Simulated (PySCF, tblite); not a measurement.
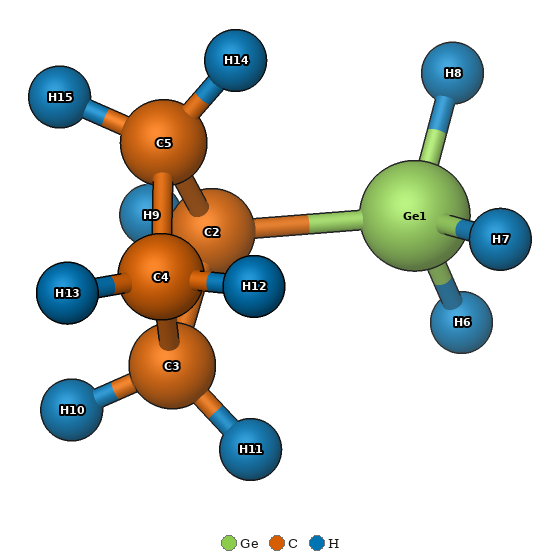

The molecule: C₄H₁₀Ge, SMILES [GeH3][CH]1CCC1, singlet.

GIAO shifts, PBE0/pcSseg-1 with PySCF 2.14.0, at a GFN2-xTB geometry (a minimum by its frequencies), against GeMe₄ for ⁷³Ge and TMS for ¹³C computed at the same level. Gas phase, fully decoupled, line heights follow the number of nuclei, widths are arbitrary (no quadrupolar broadening); values of one conformer, averaged over methyl-type rotors and exact or near symmetry; other conformers aren't averaged in.

Q: How many ⁷³Ge lines appear, and where?

A: 1 signal.


```csv
δ (ppm),nuclei,atoms
−221.4,1,Ge1
```

Q: Which ¹³C signals does it give?

A: 3 signals.


```
δ (ppm)  nuclei   atoms
   25.9       2  C3, C5
   20.3       1      C4
   18.3       1      C2
```

The order of signals that lie close, as those under 2 ppm apart, is within the error of the method.

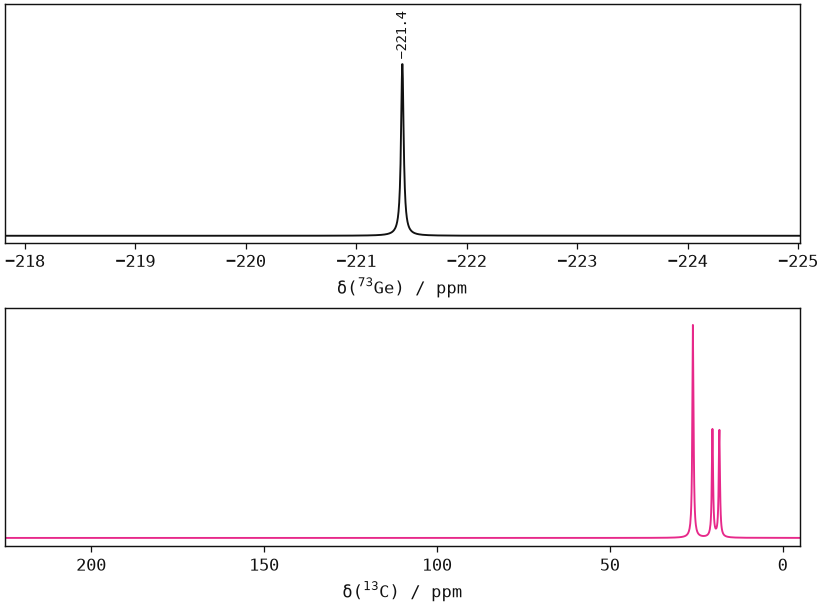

Known limits of this run: the tight-binding geometry is rougher than a DFT one and adds to the error; relativity, spin-orbit coupling included, is left out, which matters for Ge nuclei and their neighbours.

Wall-clock, with 15 atoms in the input: PBE0/pcSseg-1 NMR shielding in PySCF, 84 s, on one thread of Intel Xeon at 2.5 GHz. The hosts were shared with other jobs.
